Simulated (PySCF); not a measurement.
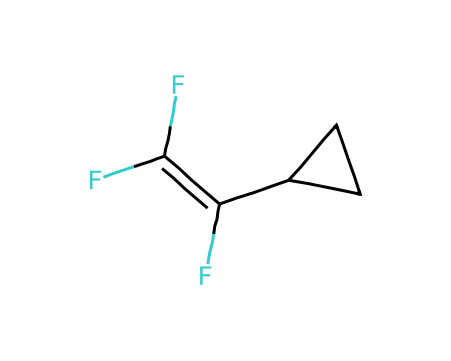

(Drawn from a calculation with PySCF.)

A structural formula.

Question: Write the SMILES.

Answer: FC(F)=C(F)C1CC1

Question: What is the molecular formula?

Answer: C5H5F3.

Question: An optimisation with GFN2-xTB gave a structure of which point group?

Answer: Cs. Other conformers may differ.

Timing: the B3LYP/pcJ-1 indirect spin-spin coupling run behind this (13 atoms in its input) needed 69 s of wall time on one thread (processor not recorded).
